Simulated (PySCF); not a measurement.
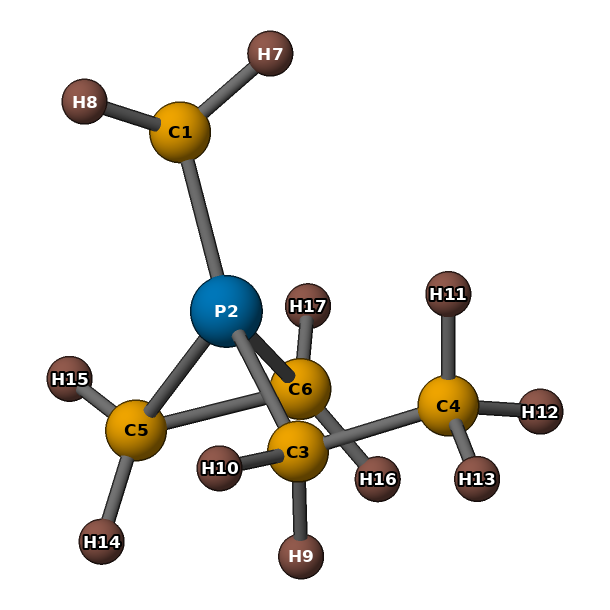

The questions are on isotropic NMR shieldings of the C atoms. Geometry: a distorted geometry made from a computed GFN2-xTB structure, not a minimum. Method: GIAO PBE0/pcSseg-1 NMR shielding, non-relativistic, gas phase (PySCF 2.14.0).

List the isotropic NMR shieldings of the C atoms.

| atom | σ (ppm) |
| --- | --- |
| C1 | 181.6 |
| C3 | 146.6 |
| C4 | 175.6 |
| C5 | 172.5 |
| C6 | 169.2 |

Cost: the PBE0/pcSseg-1 NMR shielding run behind this (17 atoms in its input) took 33 s of wall time on one thread of Arm Neoverse N1, with a peak memory of 0.75 GiB. The host was shared with other jobs.
